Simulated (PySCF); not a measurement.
# CF2Si: single-point calculation

- system: CF2Si
- method: RKS B3LYP-D4/def2-TZVPP, density fitting (PySCF 2.14.0)

The geometry comes from this level: PBE0-D4/def2-TZVP.

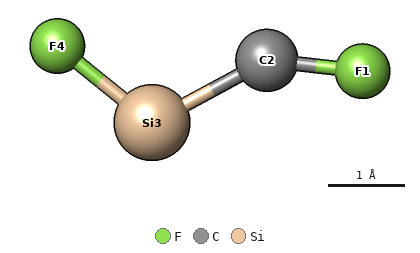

Fig. 1: The structure as given in the input (ball-and-stick view, seen on its broad side; atoms are numbered from 1 in the order of the input). Bond lengths as drawn: C–F 1.27 Å, C–Si 1.73 Å and F–Si 1.60 Å.

**Input file**
```python
import json, numpy as np
from pyscf import gto, scf, dft, mp, cc
EV, BOHR = 27.211386245988, 0.529177210903
mol = gto.M(atom="""
F 1.084718 -0.697145 1.564995
C 0.303582 -0.390059 0.608857
Si -0.050458 0.776303 -0.616970
F -1.337074 0.385316 -1.489091
""", basis="def2-tzvpp", charge=0, spin=0, max_memory=4335, verbose=0)
def mean_field(mol, dm=None):
    mf = dft.RKS(mol, xc="b3lypg").density_fit()
    mf.conv_tol = 1e-9; mf.grids.level = 4
    mf.kernel(dm0=dm)
    if not mf.converged: mf = mf.newton().run(mf.mo_coeff, mf.mo_occ)
    assert mf.converged
    return mf
def d4(mol):
    from pyscf.dispersion.dftd4 import DFTD4Dispersion
    real = gto.M(atom=[(mol.atom_pure_symbol(i), mol.atom_coord(i)) for i in range(4)], unit='B', charge=mol.charge, spin=None, basis='def2-svp', verbose=0)
    r = DFTD4Dispersion(real, xc="b3lyp", atm=True).get_dispersion(grad=True); return r["energy"], r["gradient"]
def energy_and_gradient(mol, dm=None):
    mf = mean_field(mol, dm); e, g = d4(mol)
    return mf, (mf.e_tot + e) * EV, (mf.nuc_grad_method().kernel()[:4] + g) * EV / BOHR
out = {}
mf = mean_field(mol); e = d4(mol)[0]
out.update(energy=(mf.e_tot + e) * EV, converged=True, dispersion=e * EV)
out['s2'] = mf.spin_square()[0]; out['nelec'] = mol.nelec
print(f"Total energy {out['energy']:.6f} eV, <S^2> {out['s2']:.4f}")
json.dump(out, open("out.json", "w"), default=float)
```

Run as:
```bash
OMP_NUM_THREADS=2 python run.py
```

**What the program printed**
```
Total energy -14348.890865 eV, <S^2> 0.0000
```

**Results in brief**

| quantity | value |
| --- | --- |
| outcome | converged |
| total energy | −14348.8909 eV |
| dispersion energy | −0.1131 eV |
| hardware | 2 threads of Arm Neoverse V1, 23 GiB of memory available, shared host |
| wall time | 8.1 s (CPU time 15 s) |
| peak memory | 0.54 GiB |
